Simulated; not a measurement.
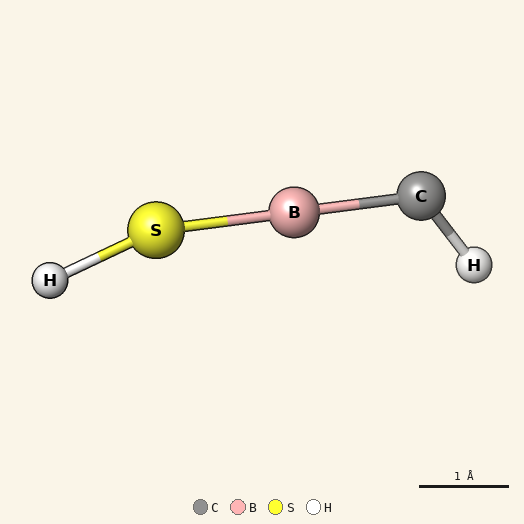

The structure as it stands in the input.

Input:

```yaml
crystal:
  periodic: [false, false, false]
  atoms:
    - {symbol: C, position_ang: [-0.366215, 0.492573, -0.296400]}
    - {symbol: B, position_ang: [0.428483, -0.576559, 0.346958]}
    - {symbol: S, position_ang: [1.292393, -1.738311, 1.046009]}
    - {symbol: H, position_ang: [2.007388, -2.876811, 1.251432]}
    - {symbol: H, position_ang: [-1.006425, 0.298848, -1.159329]}
basis:
  gaussian: {orbitals: def2-SVP}
total_charge: 1
hamiltonian: {xc: pbe, dispersion: d4}
relax: {f_tol: 0.03, max_steps: 250}
```

It was started with:

```sh
dft run in.yaml --threads 2 --pin off --events-out ev --progress --plain --max-ram 4352MiB
```

Result (its end):

```
mean field -12557.33229183 eV, -461.4734500594 hartree, gradient 1.3e-5 eV, S^2 0.000000; 2 other end points of the search recorded, 0 dependent functions left out
the calculation of the forces begins
reference -12557.33231784 eV, -461.4734510150 hartree; 14, 14 occupied and 42, 42 virtual orbitals, 633 factors
Total energy: -12557.40203542 eV, -461.4760130890 hartree
Atom 0 at    -0.351381    -0.009911    -0.448315 Å, force     0.007939    -0.000826    -0.004902 eV/Å
Atom 1 at     0.514557    -0.736227     0.374758 Å, force    -0.004776    -0.004180     0.001603 eV/Å
Atom 2 at     1.590428    -1.469891     1.494388 Å, force     0.005016    -0.006208     0.002088 eV/Å
Atom 3 at     1.636214    -2.708999     0.888606 Å, force     0.000389     0.005185     0.002801 eV/Å
Atom 4 at    -1.034194     0.524767    -1.120767 Å, force    -0.008569     0.006030    -0.001590 eV/Å
Dipole moment:    -0.268101    -0.017128    -0.386740 e Å
```

Run time: the run behind this (5 atoms in its input) took 11 s of wall time on 2 threads of Intel Xeon. The host was shared, and the program was a development build.
